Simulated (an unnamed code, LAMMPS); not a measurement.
# Charge trapping in a frame of K+ triflate in vinylene carbonate and dimethyl carbonate and a fluorinated ether (TTE) from 300 K (149 atoms), part 2 of 4

Aim: add and remove one electron in a frame of K+ triflate in vinylene carbonate and dimethyl carbonate and a fluorinated ether (TTE) from 300 K (149 atoms), with atoms held and relaxed, and read trapping energy and localisation.

unnamed code; Kohn-Sham DFT, PBE+D3(BJ), PAW (set soft_2), plane waves.

The cell: 35 F, 42 C, 28 O, 42 H, 1 S and 1 K. The network of contacts between molecules at the start is that of the classical potential that made the cell. Sampling is at Γ alone, for a cell whose shortest periodic width is 13 Å. The liquid is relaxed first.

So far. Step 2 (Single point at the start): The r.m.s. force at the start is 1.1 eV/Å.

## Step 3: Relaxation

With the cell held, the atoms are moved downhill towards a nearby minimum.

input.yaml

```yaml
crystal:
  lattice:
    - [12.60533, 0.0, 0.0]
    - [0.0, 12.60533, 0.0]
    - [0.0, 0.0, 12.60533]
  atoms:
    [... the 149 atom lines of step 2 ...]
kpoints:
  mp_grid: { grid: [1, 1, 1] }
hamiltonian:
  xc: pbe
  dispersion: d3bj
scf:
  occupations: { method: gaussian, width: 0.025 }
output:
  forces: true
relax:
  f_tol: 0.06
  max_steps: 150
```

Run with:

```sh
> dft run input.yaml --threads 4 --pin off --max-ram 8192MiB --backend cpu --events-out ev --progress --plain --runs-dir out
```

Numbers of over 12 decimals in the logs are rounded to 6 here.

Log:

```text
[...]
Crystal: 149 atoms, lattice volume = 2002.916 Å³
Basis set: ecut = 420 eV, 39127 PW (Γ), exchange–correlation on 180×180×180 points (8 copies of the dense FFT grid, shifted against one another)
Bands: 468, of which v1, the nominal top of the filled ones, is band 319 counted from 1 (318 counted from 0)
Symmetry: 1 space group operations
[...]
k-points: 1
[...]
SCF iter   1: F=—  HF=-57791.517408 eV  |F-HF|=—  |Δ(HF+E_count)|=         —  Δρ=6.16e-3  dr2=7.62e-1  ethr=1.77e-3  ⟨swp⟩=5.0  Hψ=1900  notcnv=0  defer=119
[...]
SCF iter   6: F=—  HF=-57791.339642 eV  |F-HF|=—  |Δ(HF+E_count)|=   3.66e-4  Δρ=9.24e-5  dr2=1.71e-4  ethr=2.38e-7  ⟨swp⟩=2.0  Hψ=601  notcnv=0  defer=143
SCF iter   7: F=-57791.339577 eV  HF=-57791.339624 eV  |F-HF|=4.73e-5  |Δ(HF+E_count)|=   1.82e-5  Δρ=5.82e-5  dr2=6.14e-5  ethr=1.41e-8  ⟨swp⟩=3.0  Hψ=1406  notcnv=0
SCF 1 converged in 7 iterations: F = -57791.339577 eV  dr2 = 6.14e-5
[...]
relax step   1: F+E_penalty+E_count = -57791.33957691 eV  Δ(F+E_penalty+E_count) = +0.000e0 eV  max|allowed force component| = 4.765e0 eV/Å  Δτ_max = 0.0000 Å  (7 SCF iters, dr2 threshold 9.00e-5 eV, accepted)
[...]
relax step   2: F+E_penalty+E_count = -57797.46953893 eV  Δ(F+E_penalty+E_count) = -6.130e0 eV  max|allowed force component| = 1.946e0 eV/Å  Δτ_max = 0.1901 Å  (7 SCF iters, dr2 threshold 1.00e-4 eV, accepted)
[...]
relax step   3: F+E_penalty+E_count = -57798.90707266 eV  Δ(F+E_penalty+E_count) = -1.438e0 eV  max|allowed force component| = 1.593e0 eV/Å  Δτ_max = 0.1910 Å  (7 SCF iters, dr2 threshold 1.00e-4 eV, accepted)
relax step   4: F+E_penalty+E_count = -57799.52056776 eV  Δ(F+E_penalty+E_count) = -6.135e-1 eV  max|allowed force component| = 6.469e-1 eV/Å  Δτ_max = 0.1927 Å  (7 SCF iters, dr2 threshold 1.00e-4 eV, accepted)
relax step   5: F+E_penalty+E_count = -57799.85169297 eV  Δ(F+E_penalty+E_count) = -3.311e-1 eV  max|allowed force component| = 4.678e-1 eV/Å  Δτ_max = 0.1946 Å  (7 SCF iters, dr2 threshold 6.90e-5 eV, accepted)
relax step   6: F+E_penalty+E_count = -57800.07710098 eV  Δ(F+E_penalty+E_count) = -2.254e-1 eV  max|allowed force component| = 2.598e-1 eV/Å  Δτ_max = 0.1948 Å  (7 SCF iters, dr2 threshold 3.61e-5 eV, accepted)
relax step   7: F+E_penalty+E_count = -57800.23367959 eV  Δ(F+E_penalty+E_count) = -1.566e-1 eV  max|allowed force component| = 2.407e-1 eV/Å  Δτ_max = 0.1936 Å  (7 SCF iters, dr2 threshold 2.08e-5 eV, accepted)
relax step   8: F+E_penalty+E_count = -57800.35512464 eV  Δ(F+E_penalty+E_count) = -1.214e-1 eV  max|allowed force component| = 3.860e-1 eV/Å  Δτ_max = 0.1999 Å  (7 SCF iters, dr2 threshold 1.79e-5 eV, accepted)
relax step   9: F+E_penalty+E_count = -57800.44714045 eV  Δ(F+E_penalty+E_count) = -9.202e-2 eV  max|allowed force component| = 4.108e-1 eV/Å  Δτ_max = 0.1974 Å  (7 SCF iters, dr2 threshold 1.00e-4 eV, accepted)
relax step  10: F+E_penalty+E_count = -57800.50585880 eV  Δ(F+E_penalty+E_count) = -5.872e-2 eV  max|allowed force component| = 6.068e-1 eV/Å  Δτ_max = 0.1950 Å  (7 SCF iters, dr2 threshold 1.00e-4 eV, accepted)
relax step  11: F+E_penalty+E_count = -57800.55410160 eV  Δ(F+E_penalty+E_count) = -4.824e-2 eV  max|allowed force component| = 5.924e-1 eV/Å  Δτ_max = 0.1508 Å  (6 SCF iters, dr2 threshold 1.00e-4 eV, accepted)
relax step  12: F+E_penalty+E_count = -57800.60668868 eV  Δ(F+E_penalty+E_count) = -5.259e-2 eV  max|allowed force component| = 4.194e-1 eV/Å  Δτ_max = 0.1950 Å  (6 SCF iters, dr2 threshold 1.00e-4 eV, accepted)
relax step  13: F+E_penalty+E_count = -57800.64238246 eV  Δ(F+E_penalty+E_count) = -3.569e-2 eV  max|allowed force component| = 3.995e-1 eV/Å  Δτ_max = 0.1950 Å  (6 SCF iters, dr2 threshold 8.82e-5 eV, accepted)
relax step  14: F+E_penalty+E_count = -57800.66506471 eV  Δ(F+E_penalty+E_count) = -2.268e-2 eV  max|allowed force component| = 3.943e-1 eV/Å  Δτ_max = 0.1720 Å  (6 SCF iters, dr2 threshold 8.00e-5 eV, accepted)
relax step  15: F+E_penalty+E_count = -57800.68390337 eV  Δ(F+E_penalty+E_count) = -1.884e-2 eV  max|allowed force component| = 2.237e-1 eV/Å  Δτ_max = 0.0933 Å  (6 SCF iters, dr2 threshold 1.00e-4 eV, accepted)
relax step  16: F+E_penalty+E_count = -57800.70265604 eV  Δ(F+E_penalty+E_count) = -1.875e-2 eV  max|allowed force component| = 1.280e-1 eV/Å  Δτ_max = 0.0811 Å  (7 SCF iters, dr2 threshold 1.61e-5 eV, accepted)
relax step  17: F+E_penalty+E_count = -57800.71474292 eV  Δ(F+E_penalty+E_count) = -1.209e-2 eV  max|allowed force component| = 9.325e-2 eV/Å  Δτ_max = 0.1167 Å  (8 SCF iters, dr2 threshold 5.27e-6 eV, accepted)
relax step  18: F+E_penalty+E_count = -57800.72131667 eV  Δ(F+E_penalty+E_count) = -6.574e-3 eV  max|allowed force component| = 1.056e-1 eV/Å  Δτ_max = 0.0899 Å  (9 SCF iters, accepted)
relax step  19: F+E_penalty+E_count = -57800.72752565 eV  Δ(F+E_penalty+E_count) = -6.209e-3 eV  max|allowed force component| = 1.063e-1 eV/Å  Δτ_max = 0.0692 Å  (7 SCF iters, dr2 threshold 5.92e-6 eV, accepted)
relax step  20: F+E_penalty+E_count = -57800.73435361 eV  Δ(F+E_penalty+E_count) = -6.828e-3 eV  max|allowed force component| = 1.842e-1 eV/Å  Δτ_max = 0.1215 Å  (7 SCF iters, dr2 threshold 1.13e-5 eV, accepted)
relax step  21: F+E_penalty+E_count = -57800.73927995 eV  Δ(F+E_penalty+E_count) = -4.926e-3 eV  max|allowed force component| = 2.047e-1 eV/Å  Δτ_max = 0.0621 Å  (6 SCF iters, dr2 threshold 3.39e-5 eV, accepted)
relax step  22: F+E_penalty+E_count = -57800.74844051 eV  Δ(F+E_penalty+E_count) = -9.161e-3 eV  max|allowed force component| = 1.893e-1 eV/Å  Δτ_max = 0.0650 Å  (6 SCF iters, dr2 threshold 4.19e-5 eV, accepted)
relax step  23: F+E_penalty+E_count = -57800.75620054 eV  Δ(F+E_penalty+E_count) = -7.760e-3 eV  max|allowed force component| = 1.797e-1 eV/Å  Δτ_max = 0.0927 Å  (6 SCF iters, dr2 threshold 3.06e-5 eV, accepted)
relax step  24: F+E_penalty+E_count = -57800.76120703 eV  Δ(F+E_penalty+E_count) = -5.006e-3 eV  max|allowed force component| = 2.428e-1 eV/Å  Δτ_max = 0.1128 Å  (6 SCF iters, dr2 threshold 2.76e-5 eV, accepted)
relax step  25: F+E_penalty+E_count = -57800.76617396 eV  Δ(F+E_penalty+E_count) = -4.967e-3 eV  max|allowed force component| = 2.385e-1 eV/Å  Δτ_max = 0.0562 Å  (5 SCF iters, dr2 threshold 5.31e-5 eV, accepted)
relax step  26: F+E_penalty+E_count = -57800.77194655 eV  Δ(F+E_penalty+E_count) = -5.773e-3 eV  max|allowed force component| = 1.757e-1 eV/Å  Δτ_max = 0.0505 Å  (5 SCF iters, dr2 threshold 5.49e-5 eV, accepted)
relax step  27: F+E_penalty+E_count = -57800.77837015 eV  Δ(F+E_penalty+E_count) = -6.424e-3 eV  max|allowed force component| = 1.315e-1 eV/Å  Δτ_max = 0.1260 Å  (6 SCF iters, dr2 threshold 1.68e-5 eV, accepted)
relax step  28: F+E_penalty+E_count = -57800.78075318 eV  Δ(F+E_penalty+E_count) = -2.383e-3 eV  max|allowed force component| = 3.443e-1 eV/Å  Δτ_max = 0.1951 Å  (7 SCF iters, dr2 threshold 9.39e-6 eV, accepted)
relax step  29: F+E_penalty+E_count = -57800.78782467 eV  Δ(F+E_penalty+E_count) = -7.071e-3 eV  max|allowed force component| = 1.158e-1 eV/Å  Δτ_max = 0.0239 Å  (5 SCF iters, dr2 threshold 6.64e-5 eV, accepted)
relax step  30: F+E_penalty+E_count = -57800.79337821 eV  Δ(F+E_penalty+E_count) = -5.554e-3 eV  max|allowed force component| = 7.752e-2 eV/Å  Δτ_max = 0.0664 Å  (9 SCF iters, accepted)
relax step  31: F+E_penalty+E_count = -57800.80122048 eV  Δ(F+E_penalty+E_count) = -7.842e-3 eV  max|allowed force component| = 1.509e-1 eV/Å  Δτ_max = 0.1970 Å  (10 SCF iters, accepted)
relax step  32: F+E_penalty+E_count = -57800.80190223 eV  Δ(F+E_penalty+E_count) = -6.817e-4 eV  max|allowed force component| = 3.209e-1 eV/Å  Δτ_max = 0.1933 Å  (7 SCF iters, dr2 threshold 1.02e-5 eV, accepted)
relax step  33: F+E_penalty+E_count = -57800.80951040 eV  Δ(F+E_penalty+E_count) = -7.608e-3 eV  max|allowed force component| = 2.172e-1 eV/Å  Δτ_max = 0.0382 Å  (5 SCF iters, dr2 threshold 1.00e-4 eV, accepted)
relax step  34: F+E_penalty+E_count = -57800.81513325 eV  Δ(F+E_penalty+E_count) = -5.623e-3 eV  max|allowed force component| = 9.048e-2 eV/Å  Δτ_max = 0.0429 Å  (6 SCF iters, dr2 threshold 2.16e-5 eV, accepted)
relax step  35: F+E_penalty+E_count = -57800.82159817 eV  Δ(F+E_penalty+E_count) = -6.465e-3 eV  max|allowed force component| = 1.150e-1 eV/Å  Δτ_max = 0.1338 Å  (10 SCF iters, accepted)
relax step  36: F+E_penalty+E_count = -57800.82384259 eV  Δ(F+E_penalty+E_count) = -2.244e-3 eV  max|allowed force component| = 1.618e-1 eV/Å  Δτ_max = 0.1160 Å  (9 SCF iters, accepted)
relax step  37: F+E_penalty+E_count = -57800.82658809 eV  Δ(F+E_penalty+E_count) = -2.746e-3 eV  max|allowed force component| = 9.383e-2 eV/Å  Δτ_max = 0.0116 Å  (4 SCF iters, dr2 threshold 2.62e-5 eV, accepted)
relax step  38: F+E_penalty+E_count = -57800.82871712 eV  Δ(F+E_penalty+E_count) = -2.129e-3 eV  max|allowed force component| = 4.765e-2 eV/Å  Δτ_max = 0.0290 Å  (8 SCF iters, accepted)
relax step  39: F+E_penalty+E_count = -57800.83054167 eV  Δ(F+E_penalty+E_count) = -1.825e-3 eV  max|allowed force component| = 5.531e-2 eV/Å  Δτ_max = 0.0868 Å  (9 SCF iters, accepted)
[...]
relax step  40: F+E_penalty+E_count = -57800.83138328 eV  Δ(F+E_penalty+E_count) = -8.416e-4 eV  max|allowed force component| = 5.238e-2 eV/Å  Δτ_max = 0.0907 Å  (9 SCF iters, accepted)
SCF converged after 9 iterations
Free energy (F): -57800.831383 eV
[...]
Internal energy: -57800.831383 eV  (E = F + TS)
E sigma→0 (E₀):  -57800.831383 eV
Fermi energy:    1.817912 eV
[...]
Σ components = -57800.831383   (vs F -57800.831383, Δ=0.00e0)
--- Forces (eV/Å), atoms counted from 1 ---
  atom   1  F     -0.01200793    -0.01596328    -0.01262715
  atom   2  C     -0.00455444    -0.00648729     0.00916289
  atom   3  F     -0.00553605     0.02631097    -0.01303137
  atom   4  C      0.01109044    -0.01590940    -0.00588625
[...]
atom 149  K     -0.00119161    -0.00222363    -0.00190394
  max |Σ_I F_I| component: 1.44e-4 eV/Å
--- Relaxed structure (40 steps of the walk, 40 accepted, 0 SCFs on fresh bases) ---
  F+E_penalty+E_count = -57800.83138328 eV   max|allowed force component| = 5.238e-2 eV/Å
  atoms:
    - { symbol: F, position: [0.735018, 0.325418, 0.762672] }
    - { symbol: C, position: [0.686483, 0.248654, 0.703188] }
    - { symbol: F, position: [0.719886, 0.151966, 0.738944] }
    - { symbol: C, position: [0.719402, 0.261881, 0.585976] }
[...]
- { symbol: K, position: [0.273316, 0.074306, 0.679018] }
```

Wall time 4.5 min (4 threads of AMD EPYC 9R45, shared host); peak memory 3 GiB; 16 min of CPU time.

The relaxation converged after 40 steps, 9.49 eV below its start, with a largest force component of 0.052 eV/Å.

## Step 4: Single point at the relaxed geometry

One more single point at the end of the walk gives the fuller output and checks the residual forces.

input.yaml

```yaml
crystal:
  lattice:
    - [12.60533, 0.0, 0.0]
    - [0.0, 12.60533, 0.0]
    - [0.0, 0.0, 12.60533]
  atoms:
    - { symbol: F, position: [0.73502, 0.32542, 0.76267] }
    - { symbol: C, position: [0.68648, 0.24865, 0.70319] }
    - { symbol: F, position: [0.71989, 0.15197, 0.73894] }
    - { symbol: C, position: [0.7194, 0.26188, 0.58598] }
    - { symbol: F, position: [0.68545, 0.36032, 0.55162] }
    - { symbol: F, position: [0.66414, 0.18967, 0.52626] }
    [... 137 atom lines left out ...]
    - { symbol: O, position: [0.25436, 0.27171, 0.79408] }
    - { symbol: C, position: [0.40108, 0.41942, 0.76668] }
    - { symbol: F, position: [0.38206, 0.42495, 0.66134] }
    - { symbol: F, position: [0.34273, 0.4948, 0.81524] }
    - { symbol: F, position: [0.50471, 0.44142, 0.78296] }
    - { symbol: K, position: [0.27332, 0.07431, 0.67902] }
kpoints:
  mp_grid: { grid: [1, 1, 1] }
hamiltonian:
  xc: pbe
  dispersion: d3bj
scf:
  occupations: { method: gaussian, width: 0.025 }
output:
  forces: true
  stress: true
  populations: true
  dos:
    method: { smearing: { sigma: 0.1 } }
    de: 0.1
    projected: { site_lists: { C: [C], F: [F], H: [H], K: [K], O: [O] } }
  eigenvalues: true
  write_density: true
  write_potential: true
  volumetric_format: npy
  elf: true
```

Log:

```text
[...]
Crystal: 149 atoms, lattice volume = 2002.916 Å³
Basis set: ecut = 420 eV, 39127 PW (Γ), exchange–correlation on 180×180×180 points (8 copies of the dense FFT grid, shifted against one another)
Bands: 468, of which v1, the nominal top of the filled ones, is band 319 counted from 1 (318 counted from 0)
Symmetry: 1 space group operations
[...]
k-points: 1
[...]
SCF iter   1: F=—  HF=-57800.984664 eV  |F-HF|=—  |Δ(HF+E_count)|=         —  Δρ=5.73e-3  dr2=6.50e-1  ethr=1.77e-3  ⟨swp⟩=5.0  Hψ=1981  notcnv=0  defer=115
[...]
SCF iter  10: F=-57800.831375 eV  HF=-57800.831375 eV  |F-HF|=4.87e-8  |Δ(HF+E_count)|=   1.85e-8  Δρ=2.13e-6  dr2=8.62e-8  ethr=1.57e-11  ⟨swp⟩=20.0  Hψ=4165  notcnv=0
SCF 1 converged in 10 iterations: F = -57800.831375 eV  dr2 = 8.62e-8
[...]
WARN: The input density's exchange-correlation potential varies sharply where the density is thin. Do not read a vacuum level from v_tot or v_xc, or from such a field of the output density. On a cell that repeats whose density bears no net charge and no dipole along the vacuum's axis use v_es (v_loc + v_h of the components); [...]
SCF converged after 10 iterations
Free energy (F): -57800.831375 eV
[...]
Internal energy: -57800.831375 eV  (E = F + TS)
E sigma→0 (E₀):  -57800.831375 eV
Fermi energy:    1.817963 eV
[...]
--- Forces (eV/Å), atoms counted from 1 ---
  atom   1  F     -0.01261627    -0.01679792    -0.01290141
  atom   2  C     -0.00297472    -0.00387597     0.00899853
  atom   3  F     -0.00554443     0.02443968    -0.01191202
  atom   4  C      0.01050061    -0.01548195    -0.00815275
  atom   5  F      0.00014931    -0.01647802     0.00777817
  atom   6  F      0.01574507     0.02315744     0.01447721
  atom   7  O     -0.01548933     0.00620984    -0.00857588
  atom   8  C      0.00805872    -0.01016073    -0.00378838
  atom   9  C     -0.00589034     0.00731495     0.00893886
  atom  10  F     -0.00369959     0.00248393     0.00006672
  atom  11  F      0.00318565     0.00391582     0.00117889
  atom  12  C      0.00388387    -0.00339644    -0.00872748
  atom  13  F     -0.00165881    -0.00231497    -0.00132759
  atom  14  F     -0.00859327     0.00619154     0.00379475
[...]
atom 148  F     -0.02115287    -0.00122150    -0.00483797
  atom 149  K     -0.00122188    -0.00236775    -0.00199136
  max |Σ_I F_I| component: 6.05e-5 eV/Å
--- Stress (GPa, compression-positive) ---
       -0.188073      -0.013422       0.012483
       -0.013422      -0.281055      -0.070973
        0.012484      -0.070974      -0.258357
  P = ⅓ Tr σ = -0.2425 GPa (-2.425 kbar)
--- Band table (eV) ---
[...]
--- Löwdin populations: 149 sites ---
  site symbol       q [e]
     0      F      7.2477
     1      C      3.5259
     2      F      7.2439
[...]
148      K      8.1696
  spilling = 0.011700 (of n_electrons = 638.000000)
```

It took 16 s on 4 threads; peak memory 3 GiB; 60 s of CPU time.

The program notes that the exchange-correlation potential is rough where the density is thin.

Numbers from this run:

```yaml
free_energy: -57800.8314 eV
free_energy_per_atom: -387.9250 eV/atom
scf_cycles: 10
pressure: -0.2425 GPa
r_m_s_force_component: 0.00769 eV/Å
longest_force: 0.06016 eV/Å
fermi_energy: 1.818 eV
spacing_of_highest_filled_and_lowest_empty_level: 4.777 eV
spilling_of_the_projection: 0.0117
```

Löwdin charges by element and coordination (they lack the spilled electrons, 0.050 e an atom on average):

| element | coordination | atoms | mean charge (e) | spread | least | most |
| --- | --- | --- | --- | --- | --- | --- |
| C | all | 42 | 0.318 | 0.365 | -0.235 | 0.767 |
| C | 3 | 15 | 0.349 | 0.336 | 0.0177 | 0.716 |
| C | 4 | 27 | 0.301 | 0.380 | -0.235 | 0.767 |
| F | all | 35 | -0.245 | 0.0099 | -0.264 | -0.219 |
| F | 1 | 33 | -0.245 | 0.0101 | -0.264 | -0.219 |
| F | 2 | 2 | -0.244 | 0.0037 | -0.248 | -0.241 |
| H | all | 42 | 0.226 | 0.0183 | 0.197 | 0.262 |
| K | all | 1 | 0.830 | 0 | 0.830 | 0.830 |
| O | all | 28 | -0.353 | 0.170 | -0.797 | -0.203 |
| O | 1 | 6 | -0.474 | 0.133 | -0.764 | -0.381 |
| O | 2 | 21 | -0.320 | 0.167 | -0.797 | -0.203 |
| O | 3 | 1 | -0.317 | 0 | -0.317 | -0.317 |
| S | all | 1 | 2.27 | 0 | 2.27 | 2.27 |

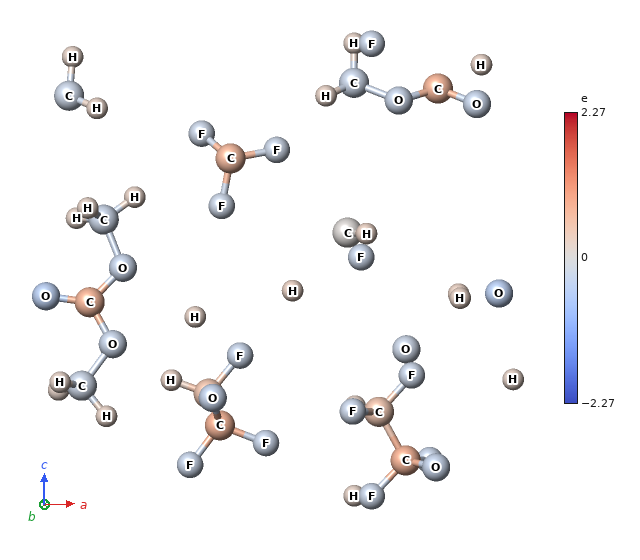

Atoms coloured by Löwdin charge. Drawn is a slice 4 Å thick, seen along the normal of the ac plane. Bonds to atoms that aren't drawn are left out.

Density of states as counts of states in windows of 1 eV (from the Fermi level), total and the larger projections:

| from (eV) | to (eV) | total | F p | C p | O p | H s | C s |
| --- | --- | --- | --- | --- | --- | --- | --- |
| -18 | -17 | 3.3 | 0.3 | 0.6 | 0.4 | 0.2 | 1.5 |
| -17 | -16 | 5.3 | 0.4 | 0.8 | 0.7 | 0.4 | 2.4 |
| -16 | -15 | 20.3 | 1.6 | 2.8 | 3.6 | 1.7 | 8.5 |
| -15 | -14 | 12.9 | 2.3 | 1.8 | 0.9 | 0.9 | 3.3 |
| -14 | -13 | 21.1 | 1.4 | 2.9 | 4.8 | 2.4 | 4.4 |
| -13 | -12 | 23.0 | 6.8 | 4.8 | 4.0 | 0.7 | 2.6 |
| -12 | -11 | 24.4 | 11.8 | 7.9 | 1.7 | 0.7 | 0.2 |
| -11 | -10 | 43.7 | 20.9 | 11.9 | 3.0 | 2.7 | 1.4 |
| -10 | -9 | 46.6 | 13.3 | 15.4 | 10.9 | 3.3 | 0.9 |
| -9 | -8 | 27.5 | 2.8 | 9.0 | 8.8 | 4.0 | 0.9 |
| -8 | -7 | 60.1 | 31.6 | 8.0 | 12.9 | 3.2 | 0.3 |
| -7 | -6 | 111.4 | 73.7 | 10.8 | 19.7 | 4.0 | 0.9 |
| -6 | -5 | 40.5 | 10.2 | 9.1 | 15.6 | 3.8 | 0.4 |
| -5 | -4 | 31.1 | 9.0 | 5.1 | 13.2 | 2.5 | 0.3 |
| -4 | -3 | 28.5 | 1.0 | 1.9 | 23.3 | 1.4 | 0.2 |
| -3 | -2 | 10.3 | 0.0 | 4.7 | 5.5 | 0.0 | 0.0 |
| -2 | 2 | 0.0 | 0.0 | 0.0 | 0.0 | 0.0 | 0.0 |
| 2 | 3 | 21.3 | 0.4 | 12.7 | 4.5 | 0.8 | 0.4 |
| 3 | 4 | 34.7 | 2.7 | 13.7 | 3.1 | 3.3 | 2.1 |
| 4 | 5 | 37.3 | 3.3 | 11.3 | 1.8 | 4.2 | 2.6 |

Between -26 and -18 eV lie 48 more states.

The stored curve holds about 558 of the 638 electrons; the rest, give or take the few that broadening carries across the Fermi level, lie in deeper levels below its range.

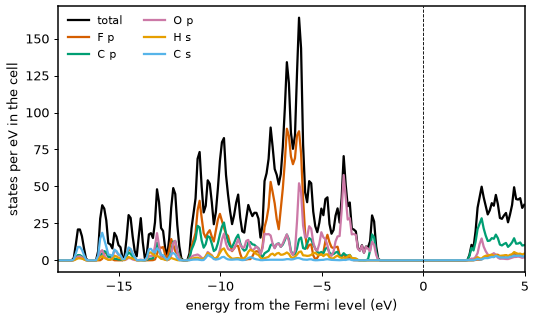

Total and projected density of states, with the broadening of the input.

Not all projections were asked for or kept, so they needn't add up to the total.

The levels nearest the highest filled one (over half full), pooled over k-points and spins:

| level less the highest filled one (eV) | occupation |
| --- | --- |
| -0.652 | 2 |
| -0.395 | 2 |
| -0.167 | 2 |
| -0.110 | 2 |
| -0.0878 | 2 |
| 0 | 2 |
| 4.78 | 0 |
| 4.99 | 0 |
| 5.07 | 0 |
| 5.07 | 0 |
| 5.15 | 0 |
| 5.22 | 0 |

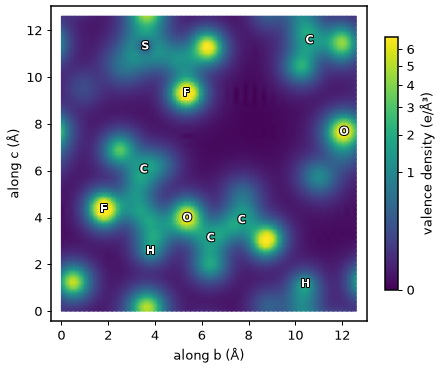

Valence density in the bc plane at fractional x = 0.368, with atoms of C and O and F and H and S within 0.2 Å of it. It is the smooth field of the valence electrons, not physical close to the nuclei. The map starts off the cell's origin, so that atoms lie inside it. The colour scale is stretched toward low values.

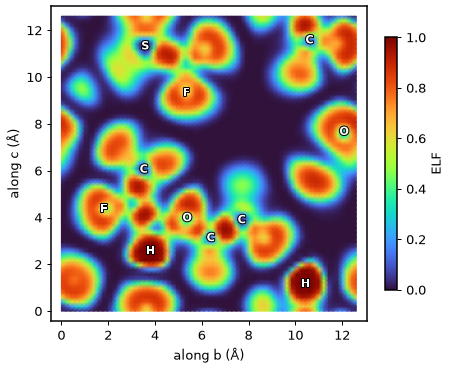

ELF in the bc plane at fractional x = 0.368, with atoms of C and O and F and H and S within 0.2 Å of it. It is the smooth field of the valence electrons, not physical close to the nuclei. The map starts off the cell's origin, so that atoms lie inside it.

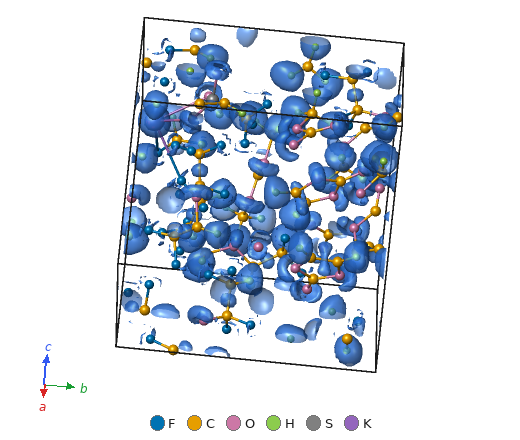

Surface of ELF = 0.85. Bonds to atoms that aren't drawn are left out.

Filled and empty levels are parted by 4.78 eV (at Γ alone); a semilocal functional tends to put such gaps too low. In a disordered cell it changes from sample to sample and from frame to frame. Mean Löwdin charges: C +0.32, F -0.24, H +0.23, K +0.83, O -0.35, S +2.27 e (they miss 1.2 % of the electrons, so they add up to more than the cell's charge). The largest share in the top eV of filled states is O p (66 % of the projected weight), and in the lowest eV of empty states C p (60 % of the projected weight).

(Part 2 of 4 ends here.)

[Logs are printed without paths, hosts, clocks, repeated set-up lines and the standing remarks that a program may print on its own settings, such as how far it seeks lower states.]

[Hosts, paths, dates, database ids (printed as entryN), source tags and the programs' standing remarks are cut or masked in the printed files.]
